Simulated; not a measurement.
C₂H₂F₃ (SMILES FC[C+](F)F) (charge +1)

```json
{"atom": "C", "x (Å)": "-0.3209", "y (Å)": "-0.3427", "z (Å)": "-1.1829"}
{"atom": "C", "x (Å)": "-0.0294", "y (Å)": "-0.8304", "z (Å)": "0.1858"}
{"atom": "F", "x (Å)": "0.9054", "y (Å)": "-1.6117", "z (Å)": "0.4288"}
{"atom": "F", "x (Å)": "0.5397", "y (Å)": "-0.8533", "z (Å)": "-2.0627"}
{"atom": "F", "x (Å)": "-0.7194", "y (Å)": "-0.4720", "z (Å)": "1.1630"}
{"atom": "H", "x (Å)": "-1.3819", "y (Å)": "-0.6134", "z (Å)": "-1.3989"}
{"atom": "H", "x (Å)": "-0.2925", "y (Å)": "0.7722", "z (Å)": "-1.1372"}
```

Geometry: B3LYP-D3(BJ)/def2-SVP.

Theory: isolated molecule in a Gaussian basis; Kohn-Sham density functional theory, functional PBE0.

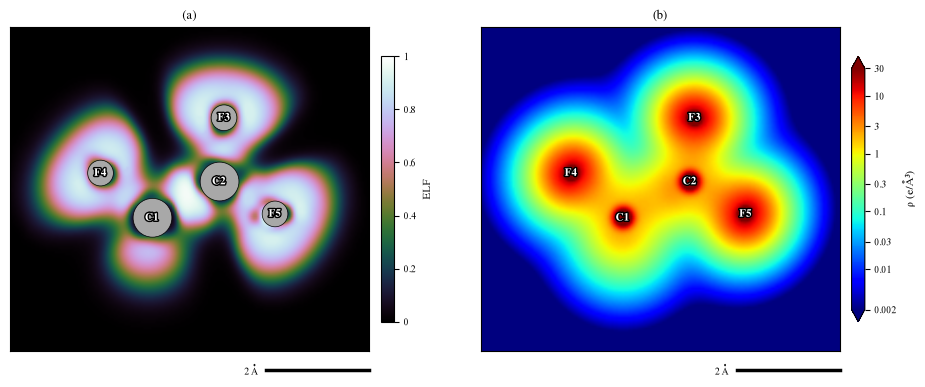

Figure 1. (a) ELF; (b) total electron density on the plane of atoms C2, C1 and F4. Grey discs cover the atomic cores in the ELF map.

Describe what can be read from this map.

Answer.
- Atoms in the plane: C and F.
- C–F (1.24 Å): ρ is about 3.1 e/Å³ halfway; the ELF peaks at about 0.85 between the atoms (a shared but strongly polarised pair).
- C–C (1.48 Å): ρ is about 1.9 e/Å³ halfway; the ELF peaks at about 1 between the atoms (a covalent bond).
- C–F (1.33 Å): ρ is about 2.4 e/Å³ halfway; the ELF peaks at about 0.85 between the atoms, as expected for a polar covalent bond.
- The ELF also peaks beside F5, F4 and F3, away from the bonds: lone-pair regions.

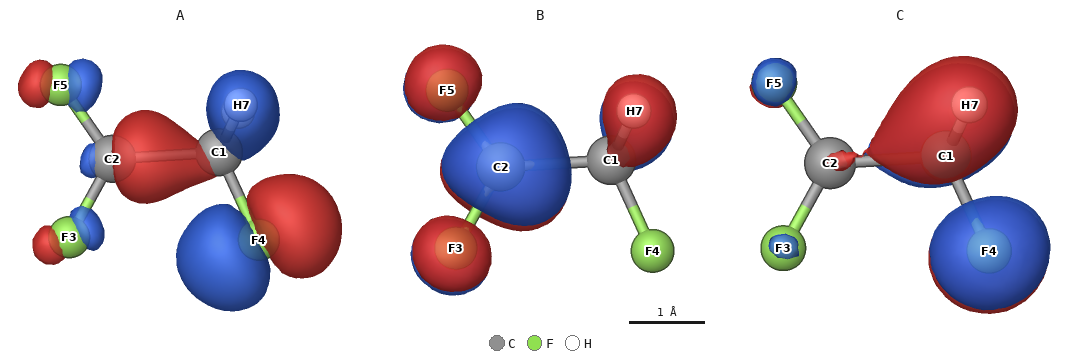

Figure 2. Three frontier orbitals at ±0.15 Å⁻³ᐟ² (blue and red are the two phases), in no order.

Order the three orbitals by energy and name them.

Answer. A is the HOMO−1 (−17.59 eV). It lies mainly on F4 (about 65 %), C1 (about 15 %) and C2 (about 10 %). C is the HOMO (−17.02 eV). By Hirshfeld shares it lies mainly on F4 (about 55 %), C1 (about 20 %), H7 (about 10 %) and H6 (about 10 %). B is the LUMO (−10.05 eV). By Hirshfeld shares it lies mainly on C2 (about 50 %), F3 (about 15 %), F5 (about 15 %) and C1 (about 10 %).

What is the HOMO–LUMO gap?

Answer. 6.97 eV between the orbital energies.

Time and hardware: the run behind this (7 atoms in its input) took 15 s (wall time) on one thread of Arm Neoverse N1. The command was `dft run input.yaml --threads 1 --pin off --max-ram 2610MiB --events-out events.jsonl --progress --plain --runs-dir runs`. The host was shared, so the time is rough. The program was a development build.
